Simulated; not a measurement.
# CH2OSe: a changed input and its effect

System: CH2OSe, SMILES [C-]#[O+].[SeH2].
Method of run A: RKS PBE-D4/def2-TZVPPD.

The geometry comes from this level: PBE0-D4/def2-TZVP. Text and figures count atoms from 1; the logs count them from 0 in places.

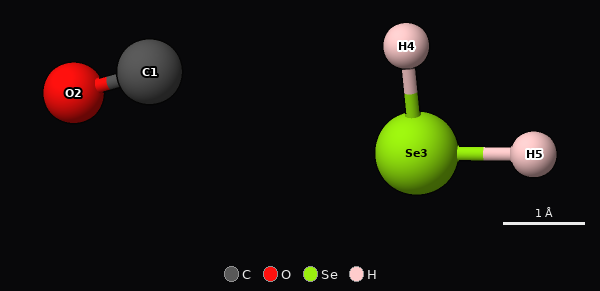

**Figure 1.** The structure (ball-and-stick view, seen at a tilt; atoms are numbered from 1 in the order of the input).

## Input, run A
```yaml
crystal:
  periodic: [false, false, false]
  atoms:
    - {symbol: C, position_ang: [0.233311, 0.297658, -2.084055]}
    - {symbol: O, position_ang: [0.000290, -0.064334, -3.121270]}
    - {symbol: Se, position_ang: [-0.486919, -0.343966, 1.259170]}
    - {symbol: H, position_ang: [0.659998, 0.567502, 1.225487]}
    - {symbol: H, position_ang: [-0.406581, -0.456959, 2.720669]}
basis:
  gaussian: {orbitals: "def2-TZVPPD.json"}
hamiltonian: {xc: pbe, dispersion: d4}
```

Command:
```bash
dft run in.yaml --threads 2 --pin off --events-out ev --progress --plain --max-ram 5222MiB
```

Hardware: 2 threads of Arm Neoverse V1, 23 GiB of memory available, shared host.

## Output (run A)
```
Functional definition: PBE
  parameter kappa = 0.804
  parameter beta = 0.06672455060314922
  exchange = pbe_x(kappa = kappa, mu = beta*pi^2/3)
  correlation = pbe_c(beta = beta)
899 factors; their error is unknown
mean field evaluation 1: about -68450.8560 eV, gradient 4.0e1 eV
mean field evaluation 2: about -68442.3909 eV, gradient 8.1e1 eV
mean field evaluation 4: about -68453.5190 eV, gradient 2.1e0 eV
mean field evaluation 8: about -68453.5136 eV, gradient 1.7e-1 eV
mean field evaluation 16: about -68453.5136 eV, gradient 2.3e-5 eV
mean field -68453.51360455 eV, -2515.6202255091 hartree, gradient 2.3e-5 eV, S^2 0.000000; 0 other end points of the search recorded, 0 dependent functions left out
reference -68453.51366660 eV, -2515.6202277894 hartree; 25, 25 occupied and 143, 143 virtual orbitals, 899 factors
Total energy: -68453.56891797 eV, -2515.6222582398 hartree
```

For run B the input was changed thus:
```diff
-    - {symbol: Se, position_ang: [-0.486919, -0.343966, 1.259170]}
-    - {symbol: H, position_ang: [0.659998, 0.567502, 1.225487]}
-    - {symbol: H, position_ang: [-0.406581, -0.456959, 2.720669]}
+    - {symbol: Se, position_ang: [-0.525873, -0.382887, 2.127324]}
+    - {symbol: H, position_ang: [0.621045, 0.528581, 2.093641]}
+    - {symbol: H, position_ang: [-0.445534, -0.495880, 3.588822]}
```

Predict how the results change.

With the same method and basis, run B lies 0.6 kcal/mol higher.

## Output (run B)
```
Functional definition: PBE
  parameter kappa = 0.804
  parameter beta = 0.06672455060314922
  exchange = pbe_x(kappa = kappa, mu = beta*pi^2/3)
  correlation = pbe_c(beta = beta)
899 factors; their error is unknown
mean field evaluation 1: about -68450.8148 eV, gradient 4.0e1 eV
mean field evaluation 2: about -68442.3981 eV, gradient 8.0e1 eV
mean field evaluation 4: about -68453.5084 eV, gradient 2.0e0 eV
mean field evaluation 8: about -68453.5011 eV, gradient 1.6e-1 eV
mean field evaluation 16: about -68453.5011 eV, gradient 2.1e-5 eV
mean field -68453.50114769 eV, -2515.6197677281 hartree, gradient 2.1e-5 eV, S^2 0.000000; 0 other end points of the search recorded, 0 dependent functions left out
reference -68453.50121269 eV, -2515.6197701167 hartree; 25, 25 occupied and 143, 143 virtual orbitals, 899 factors
Total energy: -68453.54154205 eV, -2515.6212521935 hartree
```

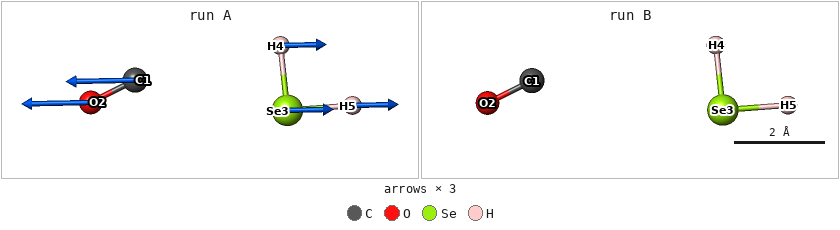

**Figure 2.** The two input geometries at one scale (ball-and-stick view, seen on its broad side). The blue arrows on the first give the shifts of the atoms after the best rigid fit, magnified 3 times. The largest moves after the best rigid fit, 0.52 Å, are those of C1 and O2. Largest moves by element: O 0.52 Å, C 0.52 Å, H 0.35 Å, Se 0.35 Å.

## The two runs side by side

```tsv
quantity	run A	run B
outcome	converged	converged
total energy (hartree)	−2515.622258	−2515.621252
basis functions	168	168
wall time (shared host)	1.6 s	1.6 s
```
